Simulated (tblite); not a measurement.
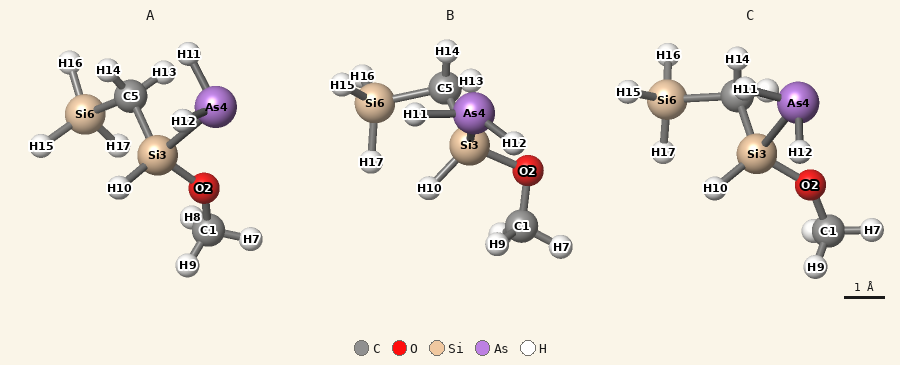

3 geometries from one relaxation of C2H11AsOSi2 (charge +1, multiplicity 2), in shuffled order. Style: ball-and-stick. Shown from a free direction.

All numbers below come from GFN2-xTB geometry optimisation, gas phase in tblite. 

Q: Order the frames from highest to lowest energy.

A: B, C, A. They are steps 0, 72, 162, at +1.556 eV, +0.073 eV relative to the last. The largest move after the best rigid fit is that of H11, 2.48 Å. Largest moves by element: H 2.48 Å, As 1.06 Å, O 0.85 Å, C 0.76 Å, Si 0.67 Å. Some distances before and after: Si3–As4 2.320 → 2.462 Å, C5–Si6 1.851 → 1.955 Å, O2–Si3 1.695 → 1.591 Å, As4–H11 1.576 → 1.496 Å. Among the angles between lasting bonds that change: C1–O2–Si3 108.6° → 137.4°, H11–As4–H12 113.5° → 89.6°, Si3–As4–H12 113.5° → 94.1°. Among other motions, groups turn about Si3–C5 by about 65°, O2–Si3 by about 55°, C5–Si6 by about 30°. The energy falls by 1.556 eV in 162 geometry steps. Cost: 1.2 s on 1 thread of Arm Neoverse V2, with other jobs on the host.
